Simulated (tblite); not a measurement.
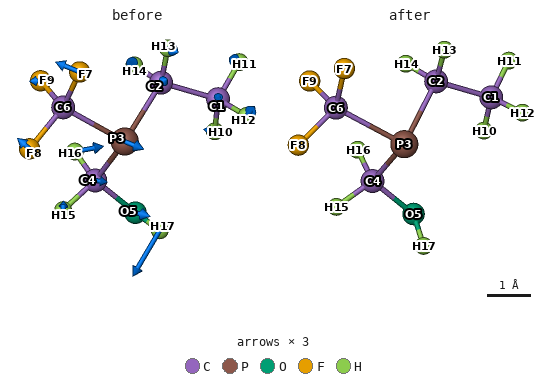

The structure of C₄H₈F₃OP before (left) and after (right) a relaxation, at one scale. The blue arrows give the displacements, 3 times their true length.

Style: ball-and-stick. Shown at a tilt.

These are results of tblite 0.8.0, GFN2-xTB geometry optimisation, gas phase, not measurements. 

### Summarise the run.

H17 moves most after the best rigid fit: 0.43 Å. Largest moves by element: H 0.43 Å, F 0.21 Å, P 0.18 Å, O 0.14 Å, C 0.10 Å. Near-neighbour distances that change, for instance: P3–C6 1.745 → 1.892 Å, P3–C4 1.840 → 1.884 Å, C1–C2 1.504 → 1.525 Å, C2–H13 1.113 → 1.094 Å. Bond angles that change, for instance: P3–C6–F9 107.8° → 114.2°, F7–C6–F9 112.7° → 106.4°, P3–C6–F7 105.7° → 111.6°. Groups turn about C4–O5 by about 25°. Over 71 geometry steps the energy falls by 16.3 kcal/mol. Cost: 0.53 s on 1 thread of Intel(R) Xeon(R) Platinum 8375C CPU @ 2.90GHz, on a shared host.
